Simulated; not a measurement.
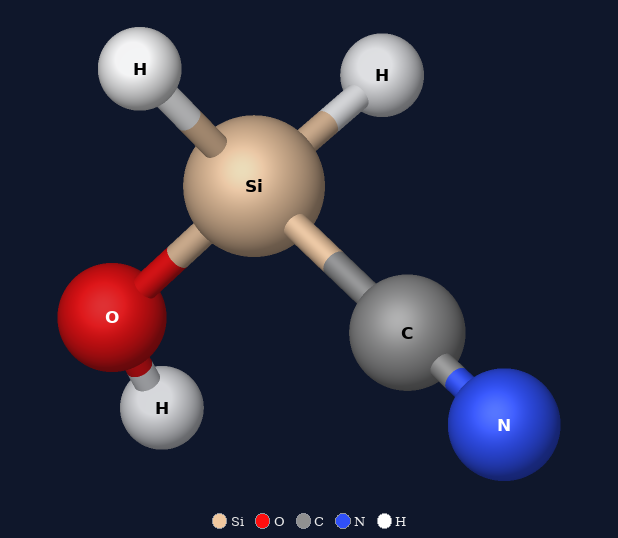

The picture shows a molecular structure as a ball-and-stick model. Every bond is drawn as one stick, whatever its order.

The geometry was computed by an optimisation with PBE0-D4/def2-TZVP.

Description:

It has 7 atoms: 1 carbon, 3 hydrogen, 1 nitrogen, 1 oxygen and 1 silicon (CH₃NOSi). This geometry has C1 symmetry. Coordination: 1 Si tetrahedral; 1 O bent; 1 C linear.

Cost: the PBE0-D4/def2-TZVP relaxation behind this (7 atoms in its input) took 3.5 s of wall time on 4 threads of Arm Neoverse V1. The host was shared, and the program was a development build.
